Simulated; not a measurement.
## One crystal, many levels of theory: HfSeS (2H monolayer (Janus))

Wanted: a ladder of band gaps for HfSeS (2H monolayer (Janus)), from density functionals to G0W0.

Program: an electronic-structure code. Level of theory: density functionals, hybrids and G0W0, plane waves, PAW. Results are calculated unless marked as measured.

### Step 1. The starting structure

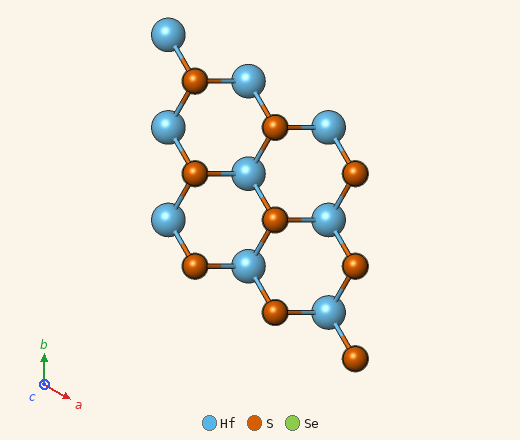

Start, viewed from above; hafnium blue, sulfur orange, selenium green. 3×3×1 cells are drawn.

The cell holds 3 atoms: 1 Hf, 1 S and 1 Se. Cell: a = 3.612 Å, b = 3.612 Å, c = 29.700 Å, α = 90.0°, β = 90.0°, γ = 120.0°. Vacuum lies along c.

The structure was relaxed with PBE. The runs that relaxed it are not among those shown. Spin-orbit coupling is left out unless a step names it. The default PAW set here is soft_2. Its files were made with PBE. The Coulomb interaction is cut off across the vacuum.

### Step 2. PBE on the 6×6×1 mesh

Levels along a band path and on the mesh show where this functional puts the band edges.

This step: DFT, PBE, plane waves, PAW.

File input.yaml:

```yaml
crystal:
  lattice:
    - [3.6118095784, 0.0, 0.0]
    - [-1.8059047892, 3.1279188485, 0.0]
    - [0.0, 0.0, 29.7]
  atoms:
    - { symbol: Hf, position: [0.3333333333, 0.6666666667, 0.5039189621] }
    - { symbol: S, position: [0.6666666667, 0.3333333333, 0.5545646135] }
    - { symbol: Se, position: [0.6666666667, 0.3333333333, 0.4454353865] }
  periodic: [true, true, false]
kpoints:
  mp_grid: { grid: [6, 6, 1] }
  band_path:
    path:
      - [0, 0, 0]
      - [0.5, 0, 0]
      - [0.3333333333333, 0.3333333333333, 0]
      - [0, 0, 0]
    npoints: 10
hamiltonian:
  xc: pbe
scf:
  occupations: { method: fermi_dirac, width: 0.02 }
  n_extra_bands: 5
output:
  eigenvalues: true
  write_density: true
  write_potential: true
  elf: true
  volumetric_format: npy
```

Launch:

```sh
$ dft run input.yaml --threads 8 --pin off --max-ram 13824MiB --backend cpu --events-out ev --progress --plain --runs-dir out
```

Numbers of over 12 decimals in the logs are rounded to 6 here.

The log of the run:

```text
scf.n_extra_bands = 5 over 24 filled bands (N_el = 48.0): the run solves 29 bands
Engine: dft, aarch64-unknown-linux-gnu
Pseudopotentials: kind: paw
Pseudopotential: Hf, paw, valence charge 26, recommended cutoff 420 eV (normal), Hf.paw
Pseudopotential: S, paw, valence charge 6, recommended cutoff 420 eV (normal), S.paw
Pseudopotential: Se, paw, valence charge 16, recommended cutoff 420 eV (normal), Se.paw
Functional definition: PBE
  parameter kappa = 0.804
  parameter beta = 0.066725
  exchange = pbe_x(kappa = kappa, mu = beta*pi^2/3)
  correlation = pbe_c(beta = beta)
Crystal: 3 atoms, lattice volume = 335.534 Å³
Basis set: ecut = 420 eV, 6435 PW (Γ)
Bands: 29, of which v1, the nominal top of the filled ones, is band 24 counted from 1 (23 counted from 0)
Symmetry: 6 space group operations
Space group: P3m1 (ITA 156), of the structure as read, at distance tolerance 6.9e-5 Å
k-points: 7 of 36 (time reversal used)
Non-local potential: Hf, projectors of the file, l = 0: 3, l = 1: 2, l = 2: 2, l = 3: 3
Non-local potential: S, projectors of the file, l = 0: 2, l = 1: 2, l = 2: 2
Non-local potential: Se, projectors of the file, l = 0: 2, l = 1: 2, l = 2: 3, l = 3: 1
PAW form: soft (Blöchl's): semilocal exchange-correlation on the pseudo side does not see the compensation charge
PAW one-centre angular grid: Hf, 590 points (default); XC on 64 Gauss nodes
PAW one-centre angular grid: S, 110 points (default); XC on 64 Gauss nodes
PAW one-centre angular grid: Se, 590 points (default); XC on 64 Gauss nodes
Initial density: superposition of atomic densities (neutral atoms: chi_scale 0, normalization atom), corrected by the library's trained network
Initial wavefunctions: pseudopotential atomic-orbital guess
Functional: x = pbe(κ = 0.804, μ = 0.219515), c = pbe(β = 0.066725)
SCF iter   1: F=—  HF=-22096.283901 eV  |F-HF|=—  |Δ(HF+E_count)|=         —  Δρ=1.83e-3  dr2=3.70e-2  ethr=1.77e-3  ⟨swp⟩=14.0  Hψ=1310  notcnv=0
preconditioner: auto → Resta (q_TF=auto, 1.973 Å⁻¹)  ε∞=1.9  [insulator: Δε(μ)=1.062 eV  Ē_g=11.841 eV  σ=0.020 eV  W_gap=1.00  n_scr=18 (ndim 8)  ℏωp=11.1 eV  f_vac=0.773  D(μ)=0.00/eV (n_scr^D=0)  ε∞_Penn≈1.9  vacuum switching on, ρ_ref=1.0e-2 e/Å³]
SCF iter   2: F=—  HF=-22096.299597 eV  |F-HF|=—  |Δ(HF+E_count)|=   1.57e-2  Δρ=2.07e-3  dr2=1.30e-1  ethr=7.70e-5  ⟨swp⟩=4.9  Hψ=547  notcnv=0  defer=6
SCF iter   3: F=—  HF=-22096.288569 eV  |F-HF|=—  |Δ(HF+E_count)|=   1.10e-2  Δρ=7.96e-4  dr2=3.13e-3  ethr=7.70e-5  ⟨swp⟩=3.7  Hψ=309  notcnv=0  defer=6
SCF iter   4: F=—  HF=-22096.290475 eV  |F-HF|=—  |Δ(HF+E_count)|=   1.91e-3  Δρ=3.74e-4  dr2=1.80e-3  ethr=6.53e-6  ⟨swp⟩=3.4  Hψ=472  notcnv=0  defer=6
SCF iter   5: F=—  HF=-22096.290215 eV  |F-HF|=—  |Δ(HF+E_count)|=   2.60e-4  Δρ=1.10e-4  dr2=4.95e-5  ethr=3.76e-6  ⟨swp⟩=2.6  Hψ=281  notcnv=0  defer=6
SCF iter   6: F=—  HF=-22096.290194 eV  |F-HF|=—  |Δ(HF+E_count)|=   2.02e-5  Δρ=4.66e-5  dr2=8.15e-6  ethr=1.03e-7  ⟨swp⟩=3.1  Hψ=426  notcnv=0  defer=6
SCF iter   7: F=—  HF=-22096.290201 eV  |F-HF|=—  |Δ(HF+E_count)|=   6.67e-6  Δρ=1.47e-5  dr2=1.54e-6  ethr=1.70e-8  ⟨swp⟩=3.0  Hψ=392  notcnv=0  defer=6
SCF iter   8: F=—  HF=-22096.290201 eV  |F-HF|=—  |Δ(HF+E_count)|=   1.53e-7  Δρ=5.75e-6  dr2=1.88e-7  ethr=3.22e-9  ⟨swp⟩=3.4  Hψ=398  notcnv=0  defer=6
SCF iter   9: F=-22096.290201 eV  HF=-22096.290201 eV  |F-HF|=7.57e-10  |Δ(HF+E_count)|=   4.56e-8  Δρ=1.34e-6  dr2=7.98e-9  ethr=2.08e-10  ⟨swp⟩=11.0  Hψ=818  notcnv=0
SCF 1 converged in 9 iterations: F = -22096.290201 eV  dr2 = 7.98e-9
[...]
NSCF: frozen V_eff on 31 k-points
WARN: The output density's exchange-correlation potential varies sharply where the density is thin. Do not read a vacuum level from v_tot or v_xc, or from such a field of the output density. On a cell that repeats whose density bears no net charge and no dipole along the vacuum's axis use v_es (v_loc + v_h of the components); under efield.dipole_correction with no amplitude use v_es + v_field, which holds any externa [...]
SCF converged after 9 iterations
Free energy (F): -22096.290201 eV
Harris-Foulkes:  -22096.290201 eV  (|F-HF|=7.57e-10)
Internal energy: -22096.290201 eV  (E = F + TS)
E sigma→0 (E₀):  -22096.290201 eV
Fermi energy:    -6.077145 eV
--- Per-component energies (eV) ---
  E_band       = -1312.381174
  E_kinetic    = 646.080065
  E_local      = -120636.297873  (includes V_loc(G=0)·N_el)
  E_nonlocal   = -1811.715300
  E_hartree    = 59650.237733
  E_xc         = -500.795706
  E_vxc        = -451.011814  (∫ρ·V_xc dr)
  E_paw        = -9437.845589  (= ΣΔE_a)
  E_vpaw       = 1640.082826  (= ΣTr[D̂ρ^β])
  E_aug_tail   = -0.000572  (compensation charges beyond the density's cutoff)
  E_ewald      = 49994.047040
  E_smearing   = -0.000000  (= −TS)
  E_closure    = 0.000000  (closes the sum)
  Σ components = -22096.290201   (vs F -22096.290201, Δ=0.00e0)
--- Band table (eV; the first three rows and the last of 7) ---
  k-point 0: bands = [... 20 lower, -8.1646, -6.9619, -6.5833, -6.5833, -3.9804, -2.4676, -2.4676, -2.3292, ... 1 higher]
  k-point 1: bands = [... 20 lower, -8.0901, -7.6680, -6.8753, -6.6885, -4.5701, -2.6706, -2.5046, -2.2704, ... 1 higher]
  k-point 2: bands = [... 20 lower, -8.9344, -8.2382, -6.9844, -6.8510, -5.4881, -2.3697, -2.2662, -1.6838, ... 1 higher]
  k-point 6: bands = [... 20 lower, -9.1562, -8.9633, -8.1812, -7.0395, -4.7233, -3.2627, -1.2034, -1.0668, ... 1 higher]
```

It took 2.9 s on 8 threads of Arm Neoverse V1, shared host; peak memory 0.82 GiB.

The column dr2 measures how far the density is from self-consistency, as an energy; F and HF (Harris–Foulkes) agree once it is small.

This step gave:

```
filled bands                    : 24
gap                             : 0.9805 eV
valence top at                  : k = (0.100, 0.100, 0.000)
conduction bottom at            : k = (0.400, 0.000, 0.000)
least direct gap                : 1.292 eV
cell height                     : 29.70 Å
thickness between outer atoms   : 3.241 Å
ionisation potential (top face) : 6.545 eV
electron affinity (top face)    : 5.564 eV
```

Over mesh and path the gap is 0.981 eV, from k = (0.100, 0.100, 0.000) to k = (0.400, 0.000, 0.000). The least direct gap found is 1.292 eV, at k = (0.400, 0.000, 0.000). On the 6×6×1 mesh alone the same run gives 1.015 eV, so that mesh misses an edge of PBE: 1.015 − 0.981 = +0.034 eV. The program's warnings for this run: xc potential rough in thin density.

### Step 3. PBE+SOC on the 9×9×1 mesh

This run has two-component orbitals with spin-orbit coupling.

This step: DFT, PBE with spin-orbit coupling, plane waves, PAW.

input.yaml, the sections that differ from step 2:

```yaml
kpoints:
  mp_grid: { grid: [9, 9, 1] }
  band_path:
    path:
      - [0, 0, 0]
      - [0.5, 0, 0]
      - [0.3333333333333, 0.3333333333333, 0]
      - [0, 0, 0]
    npoints: 10
scf:
  occupations: { method: fermi_dirac, width: 0.02 }
  n_extra_bands: 10
magnetization:
  noncollinear: true
  spin_orbit: true
output:
  eigenvalues: true
# crystal, hamiltonian: as in step 2
```

The log of the run:

```text
[...]
non-collinear run that drives no moment, with spin-orbit: no starting moment large enough to seed its density (crystal.atoms[].spin), no starting occupations that ask for one, no magnetisation constraint and no magnetic field, so the semilocal B_xc is pinned to zero
Crystal: 3 atoms, lattice volume = 335.534 Å³
Basis set: ecut = 420 eV, 6435 PW (Γ)
Bands: 58, of which v1, the nominal top of the filled ones, is band 48 counted from 1 (47 counted from 0)
Symmetry: 6 space group operations + 6 with time reversal
[...]
k-points: 12 of 81 (time reversal used)
Projection manifold: j_resolved (fully-relativistic pseudo-atomic orbitals)
[...]
SCF iter   1: F=—  HF=-22115.863268 eV  |F-HF|=—  |Δ(HF+E_count)|=         —  Δρ=2.24e-2  dr2=2.93e0  dr2_m=0.00e0 (ungated)  ethr=3.10e-3  |M|=0.00e0 ∫|m|=0.00e0 μB  |m|>n=0.0e0 m-floor=0.0e0 τ_xc=0.0e0  β_m=0.30  ⟨swp⟩=10.6  Hψ=4202  notcnv=0
[...]
NSCF: frozen V_eff on 31 k-points
SCF converged after 10 iterations
Magnetization: |M| = 0.0000 μB,  M = (+0.0000, +0.0000, +0.0000) μB
Absolute magnetization: 0.0000 μB (∫|m|)
  site 0: m = (+0.0000, +0.0000, +0.0000) μB, |m| = 0.0000 μB  (R = 1.06 Å)
  site 1: m = (+0.0000, +0.0000, +0.0000) μB, |m| = 0.0000 μB  (R = 1.06 Å)
  site 2: m = (+0.0000, +0.0000, +0.0000) μB, |m| = 0.0000 μB  (R = 1.12 Å)
Free energy (F): -22115.099195 eV
[...]
Internal energy: -22115.099195 eV  (E = F + TS)
E sigma→0 (E₀):  -22115.099195 eV
Fermi energy:    -6.031491 eV
[...]
--- Band table (eV; the first three rows and the last of 12) ---
  k-point 0: bands = [... 44 lower, -6.6420, -6.6420, -6.4835, -6.4835, -3.9698, -3.9698, -2.5449, -2.5449, ... 6 higher]
  k-point 1: bands = [... 44 lower, -6.8559, -6.7368, -6.5969, -6.5787, -4.2388, -4.2349, -2.7226, -2.6078, ... 6 higher]
  k-point 2: bands = [... 44 lower, -7.0245, -7.0117, -6.7119, -6.6973, -4.9234, -4.9158, -2.7152, -2.5505, ... 6 higher]
  k-point 11: bands = [... 44 lower, -8.2608, -8.0913, -7.0553, -7.0212, -4.8472, -4.5595, -3.2543, -3.2516, ... 6 higher]
```

Elapsed: 23 s, on 8 threads; peak memory 2.8 GiB.

This step gave:

* filled bands: 48
* gap: 0.9090 eV
* valence top at: Γ
* conduction bottom at: k = (0.400, 0.000, 0.000)
* least direct gap: 1.203 eV
* cell height: 29.70 Å
* thickness between outer atoms: 3.241 Å
* ionisation potential (top face): 6.469 eV
* electron affinity (top face): 5.560 eV

Over mesh and path the gap is 0.909 eV, from k = Γ to k = (0.400, 0.000, 0.000). The least direct gap found is 1.203 eV, at k = (0.400, 0.000, 0.000). On the 9×9×1 mesh alone the same run gives 0.915 eV, so that mesh misses an edge of PBE+SOC: 0.915 − 0.909 = +0.006 eV. PBE+SOC against PBE: 0.909 − 0.981 = −0.072 eV. The runs also differ in mesh (6×6×1 and 9×9×1), and the valence top lies at another k point, so how much of this comes from spin-orbit coupling alone is not known.

### Step 4. HSE06 on the 6×6×1 mesh

HSE06 mixes in a quarter of exact exchange at short range.

This step: DFT, HSE06, plane waves, PAW.

input.yaml, the sections that differ from step 3:

```yaml
kpoints:
  mp_grid: { grid: [6, 6, 1] }
  band_path:
    path:
      - [0.0, 0.0, 0.0]
      - [0.5, 0.0, 0.0]
      - [0.3333333333, 0.3333333333, 0.0]
      - [0.1, 0.1, 0.0]
      - [0.4, 0.0, 0.0]
    npoints: 1
hamiltonian:
  xc: hse06
scf:
  occupations: { method: fixed }
  n_extra_bands: 5
  convergence: { dr2_threshold: 1.0e-10 }
# crystal, output: as in step 3
# magnetization: removed
```

The log of the run:

```text
[...]
davidson cushion auto → on  (no smearing: the cushion is to keep the highest requested band from converging to the state above it; pin scf.eigensolver.cushion to override)
Crystal: 3 atoms, lattice volume = 335.534 Å³
Basis set: ecut = 420 eV, 6435 PW (Γ)
Bands: 29, of which v1, the nominal top of the filled ones, is band 24 counted from 1 (23 counted from 0)
Symmetry: 6 space group operations
[...]
k-points: 7 of 36 (time reversal used)
[...]
k-point 0: bands = [... 20 lower, -8.9700, -7.6722, -7.1916, -7.1916, -3.6305, -2.2034, -2.2034, -1.9926, ... 1 higher]
  k-point 1: bands = [... 20 lower, -8.9102, -8.4080, -7.5143, -7.3821, -4.2984, -2.3777, -2.1375, -1.9222, ... 1 higher]
  k-point 2: bands = [... 20 lower, -9.8372, -9.0955, -7.6684, -7.5646, -5.3406, -1.9485, -1.8703, -1.2939, ... 1 higher]
  k-point 6: bands = [... 20 lower, -10.0740, -9.9066, -9.0238, -7.7808, -4.5097, -2.8421, -0.8328, -0.5597, ... 1 higher]
  the weakly bound empty levels are not read free of the cell's end (exact_exchange)
[key lines of the parts left out:]
Free energy (F): -22098.881534 eV
Fermi energy:    -7.191552 eV
```

Run time: 57 s. Hardware: 8 threads; peak memory 5 GiB; 6.7 min of CPU time.

This step gave:

* gap: 1.703 eV
* valence top at: Γ
* conduction bottom at: M
* least direct gap: 2.120 eV
* ionisation potential (top face): 7.157 eV
* electron affinity (top face): 5.455 eV
* exact-exchange fraction: 0.25

Over mesh and listed points the gap is 1.703 eV, from k = Γ to k = (0.500, 0.000, 0.000). The least direct gap found is 2.120 eV, at k = (0.400, 0.000, 0.000). HSE06 against PBE: 1.703 − 0.981 = +0.722 eV. Mesh, set of files and cutoff are the same, but the valence top and conduction bottom lie at other k points, so this need not be the shift of one pair of states.

### Step 5. PBE0 on the 6×6×1 mesh

PBE0 mixes in a quarter of exact exchange at all distances.

This step: DFT, PBE0, plane waves, PAW.

input.yaml, as its differences from that of step 4:

```diff
@@ -21,3 +21,3 @@
 hamiltonian:
-  xc: hse06
+  xc: pbe0
 scf:
@@ -25,4 +25,7 @@
   n_extra_bands: 5
-  convergence: { dr2_threshold: 1.0e-10 }
 output:
   eigenvalues: true
+  write_density: true
+  write_potential: true
+  elf: true
+  volumetric_format: npy
```

The log of the run:

```text
[...]
Crystal: 3 atoms, lattice volume = 335.534 Å³
Basis set: ecut = 420 eV, 6435 PW (Γ)
Bands: 29, of which v1, the nominal top of the filled ones, is band 24 counted from 1 (23 counted from 0)
Symmetry: 6 space group operations
[...]
k-points: 7 of 36 (time reversal used)
[...]
SCF iter   1: F=—  HF=-22096.283253 eV  |F-HF|=—  |Δ(HF+E_count)|=         —  Δρ=1.88e-3  dr2=3.65e-2  ethr=1.77e-3  ⟨swp⟩=6.9  Hψ=884  notcnv=0
[...]
k-point 0: bands = [... 20 lower, -9.3609, -8.0502, -7.5498, -7.5498, -3.2652, -1.8470, -1.8470, -1.6681, ... 1 higher]
  k-point 1: bands = [... 20 lower, -9.2985, -8.7938, -7.8810, -7.7515, -3.9379, -2.0230, -1.7644, -1.5599, ... 1 higher]
  k-point 2: bands = [... 20 lower, -10.2425, -9.4871, -8.0331, -7.9435, -5.0011, -1.5759, -1.5043, -0.9261, ... 1 higher]
  k-point 6: bands = [... 20 lower, -10.4875, -10.3064, -9.4197, -8.1669, -4.1441, -2.4730, -0.4639, -0.1807, ... 1 higher]
  the weakly bound empty levels are not read free of the cell's end (exact_exchange)
[key lines of the parts left out:]
Free energy (F): -22096.698692 eV
Fermi energy:    -7.549784 eV
```

Run time: 56 s. Hardware: 8 threads; peak memory 5 GiB.

This step gave:

```yaml
gap: 2.391 eV
valence_top_at: Γ
conduction_bottom_at: M
least_direct_gap: 2.814 eV
ionisation_potential_top_face: 7.517 eV
electron_affinity_top_face: 5.126 eV
exact_exchange_fraction: 0.25
```

Over mesh and listed points the gap is 2.391 eV, from k = Γ to k = (0.500, 0.000, 0.000). The least direct gap found is 2.814 eV, at k = (0.500, 0.000, 0.000). PBE0 against HSE06: 2.391 − 1.703 = +0.688 eV, with the same mesh, files and cutoff, and both edges at the same k points. The program's warnings for this run: xc potential rough in thin density.

### Step 6. G0W0@PBE, 6×6×1 mesh, 446 empty bands, screening to 70 eV

G0W0 replaces the xc potential by a self-energy built once from the orbitals of the start. Levels are corrected in the window of bands that the input names, at points of the mesh.

This step: G0W0 on PBE, plane waves, PAW.

File input.yaml:

```yaml
crystal:
  lattice:
    - [3.6118095784, 0.0, 0.0]
    - [-1.8059047892, 3.1279188485, 0.0]
    - [0.0, 0.0, 29.7]
  atoms:
    - { symbol: Hf, position: [0.3333333333, 0.6666666667, 0.5039189621] }
    - { symbol: S, position: [0.6666666667, 0.3333333333, 0.5545646135] }
    - { symbol: Se, position: [0.6666666667, 0.3333333333, 0.4454353865] }
  periodic: [true, true, false]
kpoints:
  mp_grid: { grid: [6, 6, 1] }
hamiltonian:
  xc: pbe
scf:
  occupations: { method: fixed }
  convergence: { dr2_threshold: 1.0e-10 }
gw:
  n_empty_bands: 446
  ecut_chi: 70.0
  qp_bands: [v2, c2]
  qp_kpoints: band_edges
  screening: { model: contour_deformation }
```

The log of the run:

```text
[...]
Crystal: 3 atoms, lattice volume = 335.534 Å³
Basis set: ecut = 420 eV, 6435 PW (Γ)
Bands: 29, of which v1, the nominal top of the filled ones, is band 24 counted from 1 (23 counted from 0)
Symmetry: 6 space group operations
[...]
k-points: 7 of 36 (time reversal used)
[...]
1    26     -2.6706   -10.5337    -4.0938   -15.2896  0.7172    -1.9711    -2.0084  root
[...]
6    23     -8.1812   -17.4238     2.6239   -14.2003  0.6500    -8.7591    -8.7809  root
     6    24     -7.0394   -18.1125     2.2396   -15.3321  0.6832    -7.6063    -7.5803  root
     6    25     -4.7232   -10.1859    -4.3187   -15.0613  0.6935    -4.1371    -4.1664  root
     6    26     -3.2627   -10.0416    -5.1583   -15.8828  0.7632    -2.5261    -2.5797  root
[key lines of the parts left out:]
SCF converged after 13 iterations
Free energy (F): -22096.290201 eV
Fermi energy:    -6.583236 eV
```

Elapsed: 2.7 min, on 8 threads; peak memory 7.3 GiB; 21 min of CPU time.

Numbers from this step:

```
bands summed                                    : 470
plane waves in the screening matrix             : 479
G0W0 gap over the corrected points              : 1.895 eV
k of the valence top                            : 0, 0, 0
k of the conduction bottom                      : 0, -0.5, 0
starting gap on the mesh                        : 1.015 eV
Z at the valence top                            : 0.7046
Z at the conduction bottom                      : 0.7168
least direct G0W0 gap over the corrected points : 2.318 eV
```

Over all 7 irreducible mesh points the G0W0 gap is 1.895 eV, from k = Γ to k = (0.000, -0.500, 0.000). The PBE gap of this run on the mesh is 1.015 eV. The two states that bound the G0W0 gap lie that far apart at the start, so the correction of the gap is 1.895 − 1.015 = +0.880 eV.

(Continued in part 2 of 2.)

[Paths, hosts, dates, memory and timing lines, banners, echoed tables and standing remarks are left out of the program output.]

[Logs are printed without paths, hosts, clocks, repeated set-up lines and the standing remarks that a program may print on its own settings, such as how far it seeks lower states.]

[Runs of the session that timed out or met a known fault of the program may be left out.]

[Cells called generated may have been cut or substituted from an entry of the Crystallography Open Database or the Materials Project.]

[Hosts, paths, dates, database ids (printed as entryN), source tags and the programs' standing remarks are cut or masked in the printed files.]
